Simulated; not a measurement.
**CH₄BSSi (charge +1): molecular dynamics (part 4 of 5)**

CH₄BSSi, charge +1, SMILES B1C=[SiH][SH+]1; RHF/6-31G*. It belongs to a series of runs on one base structure; here: dynamics from the start.

Geometry of the input (Å):
```
B  -0.9100  0.5837  -0.3830
C  0.3340  1.1605  0.2048
Si 1.1607  -0.3217  0.3381
S  -0.3168  -1.2768  -0.9562
H  -2.0347  0.8657  -0.5596
H  0.4981  2.1574  0.5642
H  2.2542  -1.0590  0.9527
H  -0.9855  -2.1098  -0.1609
```

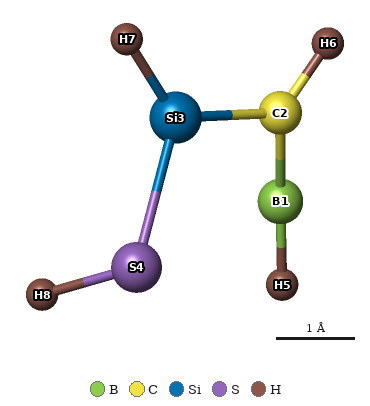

**Figure 1.** The geometry at step 349 of the log (ball-and-stick view, seen at a tilt; atoms are numbered from 1 in the order of the input).

**Trajectory as extended XYZ, continued**
```
8
Properties=species:S:1:pos:R:3:forces:R:3 step=198 time_fs=198.0 energy=-20435.56828 temperature=474.4
B    -0.6578    2.4541    0.3004   -2.0487   0.9463  -0.7038
C     0.0471    1.3026    0.4323    2.1161  -1.3710   0.6076
Si    0.6319   -0.2534   -0.0547    0.8118  -1.8894   1.0946
S     0.0907   -2.0660   -0.9629    0.8992  -0.2453   0.4063
H    -1.4291    3.3072    0.2194    0.1423   0.6162   0.0442
H     0.7677    1.4553    1.2627   -0.4635   0.2892  -0.2333
H     1.7607   -0.6143    0.8270   -0.0758   0.2407  -0.4674
H     1.1196   -2.8494   -0.3944   -1.3815   1.4132  -0.7481
8
Properties=species:S:1:pos:R:3:forces:R:3 step=208 time_fs=208.0 energy=-20435.79508 temperature=771.1
B    -0.7000    2.4432    0.2051   -0.2303  -1.8220   0.4127
C     0.0723    1.2695    0.5104   -0.6950   2.7470   0.0232
Si    0.6569   -0.2570   -0.0262    2.3543  -2.1962   0.9267
S     0.0674   -2.0559   -0.9731    0.2419   0.5490   0.2717
H    -1.4677    3.3272    0.1344    0.4581   0.0729  -0.1976
H     0.7351    1.5941    1.3457   -0.2762  -0.3564  -0.5292
H     2.0128   -0.5191    0.6388   -1.2063   0.1575  -0.6992
H     1.1356   -2.8104   -0.5828   -0.6466   0.8482  -0.2084
8
Properties=species:S:1:pos:R:3:forces:R:3 step=217 time_fs=217.0 energy=-20435.88285 temperature=896.1
B    -0.7859    2.3682    0.1363    1.2227  -0.4199   0.5896
C     0.0793    1.3136    0.5564   -0.4014  -0.9807  -0.9233
Si    0.7109   -0.3067    0.0143   -1.0937   1.3588   0.0074
S     0.0361   -2.0199   -0.9823   -2.0002   1.9487   0.0754
H    -1.2322    3.4305   -0.0835   -0.3749  -0.4360  -0.1580
H     0.7213    1.6573    1.3724   -0.0921   0.0813  -0.1704
H     2.0943   -0.4488    0.3210    0.7098  -0.2495   0.3703
H     1.1608   -2.5305   -0.7211    2.0298  -1.3026   0.2090
8
Properties=species:S:1:pos:R:3:forces:R:3 step=226 time_fs=226.0 energy=-20435.95989 temperature=1000.7
B    -0.8114    2.2681    0.0926    0.2688   0.5439  -0.8601
C     0.0695    1.3033    0.5563    0.7022  -2.6942  -0.2891
Si    0.7589   -0.3299    0.0583   -1.1366   1.8588  -0.1654
S     0.0036   -1.9598   -0.9811   -1.1429   1.0898   0.4403
H    -1.2228    3.2397   -0.4051   -0.5851  -0.1599   0.2465
H     0.6855    1.7576    1.3135    0.3745   0.1403   0.3697
H     2.1789   -0.4824    0.1855    0.4891  -0.0309   0.4550
H     1.1889   -2.4711   -0.9972    1.0301  -0.7478  -0.1969
8
Properties=species:S:1:pos:R:3:forces:R:3 step=236 time_fs=236.0 energy=-20436.11089 temperature=1214.0
B    -0.8030    2.1604   -0.0080    0.1307  -1.9886   0.0141
C     0.0936    1.1792    0.5512   -1.7407   2.5024  -0.7331
Si    0.8003   -0.3117    0.1013    2.2850  -1.3840  -0.6491
S    -0.0329   -1.8778   -0.9686   -0.0610  -0.1812  -0.3377
H    -1.5971    2.8628   -0.5212    0.4143   0.0886   0.3276
H     0.7074    1.7333    1.2270    0.6938   0.1749   0.7709
H     2.2856   -0.5090    0.3681   -1.2937   0.1740   0.0201
H     1.0636   -2.5286   -1.4357   -0.4284   0.6139   0.5872
8
Properties=species:S:1:pos:R:3:forces:R:3 step=245 time_fs=245.0 energy=-20435.97503 temperature=1061.9
B    -0.8047    1.9639   -0.1132   -2.0761   1.0309  -0.0356
C     0.0869    1.1831    0.5504    1.6876  -2.0504  -0.1680
Si    0.8642   -0.3160    0.1203    0.2342  -0.4065   0.0365
S    -0.0790   -1.7989   -0.9579    1.4640  -0.9336  -1.3338
H    -1.7342    2.5722   -0.4251   -0.0150   0.3037  -0.6418
H     0.7658    1.5762    1.2447    0.4975   1.2600   1.1881
H     2.1949   -0.5132    0.7150   -0.2427  -0.1337  -0.3256
H     1.0196   -2.4042   -1.6281   -1.5495   0.9296   1.2802
8
Properties=species:S:1:pos:R:3:forces:R:3 step=255 time_fs=255.0 energy=-20436.06718 temperature=1197.0
B    -0.9151    1.7822   -0.1997    1.6377  -0.5927   1.4232
C     0.1840    1.1591    0.5710   -2.8600   1.1630  -2.4819
Si    0.9423   -0.3368    0.1438   -1.5078   0.3515   0.2313
S    -0.1343   -1.7115   -0.9567    1.8614  -0.6462  -1.1588
H    -1.7675    2.3956   -0.7427    0.3013  -0.4333   0.0764
H     0.5244    1.7881    1.3515    0.5882   0.4094   0.7682
H     2.0898   -0.6737    0.8565    1.5804  -0.6240   0.4123
H     1.0094   -2.2435   -1.5694   -1.6013   0.3724   0.7293
8
Properties=species:S:1:pos:R:3:forces:R:3 step=264 time_fs=264.0 energy=-20436.11458 temperature=1261.6
B    -0.9361    1.5941   -0.2008   -0.6241   0.5706  -1.8618
C     0.1718    1.2171    0.5188    1.5122  -1.9028   0.9755
Si    1.0024   -0.3546    0.1882   -0.9092   0.4920   0.5249
S    -0.1724   -1.6324   -0.9662   -0.2942   0.7693   0.3238
H    -1.6485    1.9842   -1.0327   -0.5162  -0.0395   0.3073
H     0.3666    1.8562    1.3544    0.6126   0.1543   0.4559
H     2.2367   -0.9684    0.7620   -0.4715   0.7299  -0.3191
H     0.8078   -2.3015   -1.4881    0.6904  -0.7738  -0.4064
8
Properties=species:S:1:pos:R:3:forces:R:3 step=274 time_fs=274.0 energy=-20435.99509 temperature=1135.4
B    -0.9631    1.4096   -0.3040    1.5740  -0.1728   0.8776
C     0.2231    1.2017    0.5266   -1.3887  -0.8423  -1.1539
Si    1.0291   -0.3566    0.2454    0.3742  -0.5848  -0.8024
S    -0.2020   -1.5408   -0.9790   -1.5193   2.0496   1.1720
H    -1.8517    1.4608   -1.0846    0.3417   0.1420   0.4697
H     0.5503    1.8100    1.3374    0.0318   0.6337   0.1957
H     2.4187   -0.9153    0.5502   -1.2787   0.7660   0.0457
H     0.5228   -2.4792   -1.3806    1.8652  -1.9913  -0.8042
8
Properties=species:S:1:pos:R:3:forces:R:3 step=283 time_fs=283.0 energy=-20435.93101 temperature=1049.7
B    -0.9067    1.2425   -0.3566    0.3205   0.2217   1.7035
C     0.2320    1.1469    0.5172   -1.0121   0.9750  -0.6977
Si    1.0332   -0.3608    0.2700   -0.7702  -0.0596  -1.0260
S    -0.2233   -1.4598   -0.9847    0.0818  -0.3733   0.2299
H    -1.9363    1.1159   -0.8966    0.2942   0.3338  -0.3107
H     0.6438    1.9363    1.1355   -0.2185  -0.0561  -0.2183
H     2.3919   -0.5976    0.5756    0.9004  -0.6202   0.4095
H     0.3923   -2.5918   -1.2201    0.4040  -0.4212  -0.0902
8
Properties=species:S:1:pos:R:3:forces:R:3 step=292 time_fs=292.0 energy=-20435.54571 temperature=570.2
B    -0.8609    1.0919   -0.3252   -2.9566   0.9775  -0.9115
C     0.2130    1.1412    0.4873    2.6290   1.1913   1.4951
Si    1.0374   -0.3683    0.2736   -0.0614   0.6795  -0.0574
S    -0.2358   -1.3989   -0.9888    1.5322  -3.4414  -0.2643
H    -1.8431    0.9958   -0.9082   -0.3711   0.0945  -0.4634
H     0.6220    2.0945    0.8291   -0.0840  -0.6020   0.1883
H     2.3828   -0.5874    0.7413    0.2528  -0.6264   0.0207
H     0.3443   -2.6835   -1.0186   -0.9409   1.7269  -0.0076
8
Properties=species:S:1:pos:R:3:forces:R:3 step=302 time_fs=302.0 energy=-20435.43610 temperature=442.1
B    -0.9742    1.0106   -0.3169    2.3838   1.5631   1.3908
C     0.2821    1.1780    0.4905   -2.3116   0.0138  -1.7932
Si    1.0521   -0.3606    0.2788    1.3107  -0.6930   0.9515
S    -0.2284   -1.3774   -1.0007    1.0616  -3.2721  -0.2471
H    -1.8283    0.9777   -1.1094   -0.2982   0.0372   0.3937
H     0.6720    2.1539    0.7812   -0.2590  -0.5629   0.1202
H     2.2975   -1.0323    0.8758   -1.1853   0.7648  -0.6425
H     0.1126   -2.7455   -0.7948   -0.7019   2.1492  -0.1733
8
Properties=species:S:1:pos:R:3:forces:R:3 step=311 time_fs=311.0 energy=-20435.72022 temperature=805.3
B    -0.9737    1.0446   -0.2448   -1.5805   0.3793  -1.2435
C     0.2385    1.1944    0.3999    3.0298   0.3890   1.8972
Si    1.0715   -0.3568    0.2950   -1.5689  -0.6940  -0.5107
S    -0.2063   -1.3925   -1.0239    0.3330  -0.9290  -0.2933
H    -1.9132    1.0048   -0.9291   -0.2716   0.0964   0.3856
H     0.6402    2.0701    0.9265   -0.4868  -0.4433  -0.5275
H     2.0503   -1.2656    0.8709    0.4206   0.6611   0.3777
H    -0.2524   -2.6425   -0.5247    0.1243   0.5406  -0.0855
8
Properties=species:S:1:pos:R:3:forces:R:3 step=321 time_fs=321.0 energy=-20435.85516 temperature=998.4
B    -1.0362    1.1217   -0.2174    0.8458  -0.1369   0.9852
C     0.3129    1.1935    0.3655   -1.5852   0.9484   0.0246
Si    1.0513   -0.3714    0.3025   -1.5996   0.7617  -0.7750
S    -0.1733   -1.4276   -1.0589    0.7578   1.0357  -1.1437
H    -2.2036    1.1182   -0.4373    0.7119   0.0845  -0.1781
H     0.5062    2.0866    0.9803    0.3539  -0.6653  -0.5647
H     2.0507   -0.9778    1.0785    1.0274  -0.5098   0.6310
H    -0.5343   -2.3518   -0.2563   -0.5119  -1.5183   1.0206
8
Properties=species:S:1:pos:R:3:forces:R:3 step=330 time_fs=330.0 energy=-20435.68327 temperature=784.7
B    -1.0497    1.1877   -0.1408    0.6483   0.5191   1.1928
C     0.3196    1.2105    0.3319   -0.5233   1.1370   0.1945
Si    1.0112   -0.3806    0.3056    0.4672   1.0308   0.4827
S    -0.1386   -1.4698   -1.0890    0.8289   0.4270  -0.6293
H    -2.2249    1.2692   -0.1601    0.3627  -0.1930  -0.6014
H     0.6967    2.0946    0.9071   -0.4481  -1.1041  -0.7253
H     2.1509   -0.6486    1.2386   -0.5880  -0.5289  -0.7817
H    -0.7216   -2.1531   -0.1716   -0.7477  -1.2879   0.8678
8
Properties=species:S:1:pos:R:3:forces:R:3 step=340 time_fs=340.0 energy=-20435.83101 temperature=986.9
B    -1.0423    1.2988    0.0192   -1.4663   0.3402  -0.9370
C     0.3096    1.2408    0.2837    2.4639   1.1962   1.4968
Si    0.9594   -0.3598    0.3080    0.7665  -0.8029   0.0151
S    -0.0959   -1.5309   -1.1101   -0.4563  -0.6707   0.7250
H    -2.1590    1.3056   -0.3131   -0.0301   0.0131   0.1991
H     0.9121    2.0397    0.7564   -0.8119  -0.4436  -0.2925
H     2.1980   -0.7621    1.1061   -1.1638   0.2204  -0.7920
H    -0.9247   -2.2089   -0.2733    0.6979   0.1471  -0.4144
8
Properties=species:S:1:pos:R:3:forces:R:3 step=349 time_fs=349.0 energy=-20435.55442 temperature=653.4
B    -1.0931    1.4181    0.1068    3.2254  -0.5682  -0.8376
C     0.3820    1.3001    0.3014   -2.5330   1.7807   0.8839
Si    0.9088   -0.3509    0.2950   -0.9888  -0.4296  -1.1815
S    -0.0580   -1.5930   -1.1211   -1.7467  -1.1574   0.9867
H    -2.1618    1.3485   -0.3477   -0.2971   0.2555   0.4715
H     0.9334    2.1709    0.7248   -0.4504  -1.0736  -0.2900
H     2.0553   -0.9510    0.8388    1.1290  -0.1514   0.8359
H    -0.9177   -2.4548   -0.3754    1.6617   1.3441  -0.8689
8
Properties=species:S:1:pos:R:3:forces:R:3 step=358 time_fs=358.0 energy=-20435.89439 temperature=1094.5
B    -1.0035    1.5117    0.1308   -2.6940   0.6019  -0.3521
C     0.3250    1.3958    0.3523    3.9453  -1.7912   0.8440
Si    0.8542   -0.3589    0.2618   -0.1591   1.2883  -0.5201
S    -0.0330   -1.6542   -1.1337   -0.9784  -0.4189   0.5976
H    -2.1496    1.5527   -0.0073   -0.2703  -0.0177  -0.1892
H     0.9924    2.1646    0.7848   -0.5786  -0.7351  -0.3313
H     2.0528   -0.9368    0.8485   -0.0037   0.3217   0.4394
H    -0.5416   -2.6403   -0.3271    0.7388   0.7510  -0.4883
8
Properties=species:S:1:pos:R:3:forces:R:3 step=368 time_fs=368.0 energy=-20435.95697 temperature=1197.0
B    -1.0190    1.6531    0.1445    1.7622   0.0494   1.4189
C     0.3827    1.3546    0.4201   -2.1370   0.9175  -0.8528
Si    0.7960   -0.3351    0.2120    1.9157  -0.0645   1.0241
S    -0.0193   -1.7180   -1.1416   -0.0481   1.4015   0.1055
H    -2.1837    1.7886    0.2444    0.2645  -0.0158  -0.6087
H     1.0819    2.0743    0.9088   -0.8213  -0.9063  -0.5046
H     1.9615   -0.6809    1.1479   -1.1144  -0.3058  -1.0713
H     0.1591   -2.7000   -0.3154    0.1784  -1.0760   0.4889
8
Properties=species:S:1:pos:R:3:forces:R:3 step=377 time_fs=377.0 energy=-20436.20985 temperature=1534.6
B    -0.9639    1.7896    0.2358   -1.6719   0.2440  -0.4585
C     0.3209    1.3171    0.4160    1.0284   1.5508   0.6521
Si    0.7683   -0.3097    0.1734    0.0803  -2.0910  -0.1170
S    -0.0023   -1.7689   -1.1261   -0.4296   1.7869  -0.0536
H    -2.1155    2.0056    0.0504    0.6386   0.1389   0.1294
H     1.0753    1.8609    1.0158   -0.6986  -0.2380  -0.4049
H     1.6971   -0.8200    1.1652    0.3416  -0.1852  -0.2190
H     0.7393   -2.6746   -0.5943    0.7113  -1.2064   0.4715
8
Properties=species:S:1:pos:R:3:forces:R:3 step=387 time_fs=387.0 energy=-20435.96241 temperature=1236.8
B    -0.9799    1.9612    0.3085   -0.0169  -0.0708  -1.6517
C     0.2762    1.3280    0.4228    0.2245   0.2011   1.4885
Si    0.7441   -0.3397    0.1322   -0.9372   0.2757  -0.4205
S     0.0279   -1.8137   -1.0930    0.0286  -0.3773  -1.0144
H    -1.9693    2.4553   -0.1268    0.3574  -0.1452   0.8198
H     0.9689    1.7695    1.1748   -0.5408  -0.2093  -0.6596
H     1.6460   -1.0060    0.9514    1.6335  -0.1326   1.1282
H     1.1694   -2.5519   -1.1295   -0.7492   0.4584   0.3097
8
Properties=species:S:1:pos:R:3:forces:R:3 step=396 time_fs=396.0 energy=-20435.82689 temperature=1082.4
B    -0.9970    2.1060    0.2763    2.2917  -0.9186   0.2126
C     0.2400    1.3261    0.4842   -2.5118  -0.2609  -0.4464
Si    0.7266   -0.3776    0.1103    2.0060   1.8982   1.9671
S     0.0460   -1.8573   -1.0819    1.1783  -1.2273  -1.7172
H    -1.8791    2.8812    0.1493    0.1742  -0.4940  -0.0230
H     0.8695    1.7834    1.2470    0.0541  -0.1126  -0.1733
H     2.0035   -0.7997    0.8387   -1.0837   0.5015  -0.7172
H     1.3490   -2.2879   -1.4936   -2.1087   0.6137   0.8975
8
Properties=species:S:1:pos:R:3:forces:R:3 step=406 time_fs=406.0 energy=-20435.75310 temperature=1001.9
B    -0.8822    2.2190    0.2497   -0.8885   0.0498   0.7391
C     0.0708    1.2702    0.5329    1.4296  -2.4697  -0.3160
Si    0.7375   -0.3583    0.1275    0.9617   1.6682  -0.2614
S     0.0503   -1.9172   -1.0969    1.8448   0.6201  -0.1914
H    -1.6720    3.0304    0.4081   -0.4789   0.6535  -0.6228
H     0.7896    1.7538    1.1883    0.1366   0.1513   0.1351
H     2.2201   -0.3506    0.4734   -1.2740  -0.5063  -0.1717
H     1.3477   -2.0345   -1.6264   -1.7314  -0.1670   0.6891
8
Properties=species:S:1:pos:R:3:forces:R:3 step=415 time_fs=415.0 energy=-20435.56413 temperature=767.9
B    -0.8258    2.3098    0.2849    0.1624  -2.8155   0.2844
C    -0.0328    1.1318    0.5632   -1.9497   3.4591  -0.2855
Si    0.7550   -0.2992    0.1291   -1.5051  -2.4322  -2.6846
S     0.0588   -1.9529   -1.1025   -0.8351   1.6552   1.6735
H    -1.4942    3.2594    0.1817    0.2642   0.1420  -0.0715
H     0.6957    1.6961    1.1096    1.0322   0.4041   0.9463
H     2.1422   -0.3184    0.2158    1.6861  -0.0980   0.5860
H     1.2139   -2.0744   -1.6681    1.1449  -0.3147  -0.4486
8
Properties=species:S:1:pos:R:3:forces:R:3 step=425 time_fs=425.0 energy=-20435.50697 temperature=713.3
B    -0.7938    2.2972    0.3289   -0.4688   0.8260  -1.3773
C    -0.1557    1.1394    0.6247    1.8053  -3.3271  -0.1767
Si    0.7647   -0.2893    0.0598   -1.6254  -0.2261  -0.9837
S     0.0735   -1.9523   -1.0788   -2.7772   1.8673   1.9171
H    -0.9951    3.3455   -0.0894   -0.6903   0.6231   0.2704
H     0.6025    1.5721    1.2399    0.7011   0.7586   1.1545
H     2.1871   -0.3437    0.2952    0.2523   0.1751   0.2753
H     1.1481   -2.2589   -1.6337    2.8030  -0.6969  -1.0796
8
Properties=species:S:1:pos:R:3:forces:R:3 step=434 time_fs=434.0 energy=-20435.65984 temperature=908.9
B    -0.7773    2.3091    0.2842    1.5273  -1.6165  -0.0078
C    -0.1469    1.0664    0.7066   -0.9211   2.0880  -1.2417
Si    0.7470   -0.2932   -0.0302    1.3481   1.4234   2.3809
S     0.0824   -1.9245   -1.0423   -0.8745  -0.1064  -0.5038
H    -0.9031    3.4532   -0.0228   -0.5459  -0.7319   0.2719
H     0.3692    1.5098    1.5760    0.2072  -0.6294  -0.0233
H     2.1656   -0.2737    0.5552   -1.1723  -0.3911  -0.9366
H     1.2374   -2.4107   -1.4481    0.4312  -0.0363   0.0603
8
Properties=species:S:1:pos:R:3:forces:R:3 step=443 time_fs=443.0 energy=-20435.68337 temperature=958.9
B    -0.6784    2.2323    0.2404   -1.5405   2.2561   0.6315
C    -0.1531    1.0696    0.7268    1.5008  -1.9252   0.6778
Si    0.7331   -0.2619   -0.0717   -0.0583   0.9112   1.8445
S     0.0803   -1.8998   -1.0202    1.4172  -1.6554  -1.0585
H    -1.2254    3.2906    0.1469    0.4764  -0.7357  -0.5631
H     0.1429    1.0726    1.8249   -0.4254   0.2504  -1.5027
H     2.0528   -0.4500    0.4554    0.6877  -0.0246  -0.0812
H     1.3675   -2.5062   -1.0831   -2.0579   0.9231   0.0518
8
Properties=species:S:1:pos:R:3:forces:R:3 step=453 time_fs=453.0 energy=-20435.32517 temperature=514.8
B    -0.6451    2.2175    0.2519   -1.7601  -0.2584   0.1344
C    -0.1093    1.0111    0.7158   -1.1860   2.0309   2.0753
Si    0.7379   -0.2130   -0.0636    0.6135  -2.5524  -0.9594
S     0.0679   -1.8916   -1.0209    1.4222  -1.0641   0.3458
H    -1.4432    3.0219   -0.1402    1.1713  -0.1265   0.1916
H    -0.1964    0.7279    1.8170    0.1146   0.7453  -1.4076
H     2.0755   -0.5539    0.1650    1.5920   0.3121   0.4767
H     1.2846   -2.5556   -0.6950   -1.9675   0.9132  -0.8567
8
Properties=species:S:1:pos:R:3:forces:R:3 step=462 time_fs=462.0 energy=-20435.65692 temperature=941.6
B    -0.7120    2.1883    0.2739   -0.0159   0.5933  -1.6252
C    -0.1136    1.0494    0.7473   -0.9346  -1.2173   2.1466
Si    0.7868   -0.2289   -0.0646    2.1578  -0.0847   0.2729
S     0.0474   -1.8882   -1.0245   -0.1734  -0.0760   0.4061
H    -1.1350    3.0214   -0.4271   -0.1551   0.3212   0.5842
H    -0.5055    0.7279    1.7710    0.6969   0.3366  -1.3399
H     2.3262   -0.2745    0.0076   -1.5636   0.0557  -0.0357
H     1.0907   -2.6430   -0.6703   -0.0122   0.0712  -0.4090
8
Properties=species:S:1:pos:R:3:forces:R:3 step=472 time_fs=472.0 energy=-20435.46293 temperature=710.4
B    -0.7753    2.1823    0.1893    1.9747  -0.8150   0.7186
C    -0.1652    1.0608    0.8268   -1.1701  -1.5809  -0.4391
Si    0.8702   -0.2512   -0.0607   -0.4350   2.2050   0.7724
S     0.0172   -1.8843   -1.0186   -1.6552   1.6285   0.5184
H    -0.9023    3.2294   -0.2979   -0.6336   0.0316  -0.1065
H    -0.6912    0.6771    1.7606    0.8036   0.5023  -1.3323
H     2.3332    0.0708   -0.1636   -0.7681  -0.6886  -0.0295
H     0.9678   -2.7201   -0.9565    1.8837  -1.2829  -0.1020
8
Properties=species:S:1:pos:R:3:forces:R:3 step=481 time_fs=481.0 energy=-20435.65514 temperature=966.1
B    -0.7180    2.1635    0.1360    0.8024  -1.5523   2.1927
C    -0.2291    0.9860    0.8047    0.2106  -0.3525  -1.3965
Si    0.9162   -0.2190   -0.0380   -3.5534  -0.0854   0.0456
S    -0.0083   -1.8758   -0.9983   -0.7051   1.5976   1.2388
H    -1.0861    3.2222   -0.1349   -0.1233   0.2381  -0.6169
H    -0.7658    0.6099    1.7075    0.3858   0.4288  -0.9979
H     2.2591   -0.0097   -0.3311    1.7280   0.2360  -0.1700
H     0.9735   -2.6393   -1.3398    1.2550  -0.5104  -0.2958
8
Properties=species:S:1:pos:R:3:forces:R:3 step=491 time_fs=491.0 energy=-20435.71456 temperature=1053.8
B    -0.6192    2.1075    0.1994   -0.9513   0.5161  -0.3391
C    -0.2495    0.8732    0.6574   -0.2567   0.1888   2.3280
Si    0.9091   -0.1824   -0.0249   -0.0522  -2.5585  -2.0118
S    -0.0229   -1.8474   -0.9520    1.5739   0.4678  -0.0973
H    -1.2241    2.9638   -0.2600    0.1284   0.9011  -0.1679
H    -0.9112    0.5726    1.5019    0.4833  -0.0398  -0.7829
H     2.3256   -0.0859   -0.3868   -0.1496   0.3958   0.3067
H     1.0385   -2.2445   -1.7187   -0.7758   0.1287   0.7643
8
Properties=species:S:1:pos:R:3:forces:R:3 step=500 time_fs=500.0 energy=-20435.51856 temperature=823.1
B    -0.6032    2.1052    0.2344   -0.3753   0.1570  -0.8319
C    -0.2594    0.8102    0.6166   -1.2538   1.9126   1.8402
Si    0.8952   -0.2123   -0.0637    2.6049  -0.0337  -0.8010
S    -0.0144   -1.8081   -0.9003    1.9956  -1.2289  -2.3294
H    -1.0473    3.0200   -0.3636    0.3574   0.0669   0.6366
H    -1.0616    0.3462    1.1830   -0.1574  -0.1185  -0.1133
H     2.3844    0.1160   -0.2450   -1.4873  -0.4132  -0.0135
H     1.0182   -1.9201   -1.8880   -1.6841  -0.3423   1.6124
```

Run time: the run behind this (8 atoms in its input) needed 8.7 min of wall time on one thread of Arm Neoverse V2. The command was `dft run input.yaml --threads 1 --pin off --max-ram 2048MiB --backend cpu --events-out ev --progress --plain --runs-dir out`. The host was shared with other jobs. The program was a development build.
